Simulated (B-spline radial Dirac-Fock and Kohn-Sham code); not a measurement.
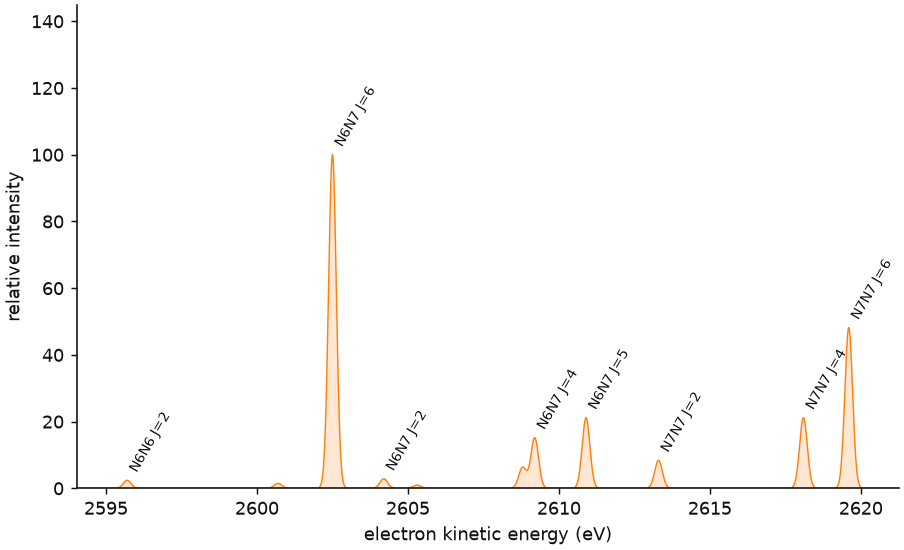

The Auger multiplet of an M5 hole with both final holes in N67, lines labelled by the leading pair of holes and J, broadened by 0.30 eV full width. Kinetic energies count from the vacuum level; very weak lines are left out. Lines are named by their largest jj component, which in light atoms can differ from the customary names. Species: the thorium atom ([Rn] 6d2 7s1 7p1), which is not the ground configuration. Method: Dirac–Fock ΔSCF energies in intermediate coupling of the two holes, Coulomb rates, valence shells as spectators (computed with a radial B-spline solver).

**Which line is strongest?**

M5-N6N7 J=6 at 2.603 keV, 44 % of the multiplet.
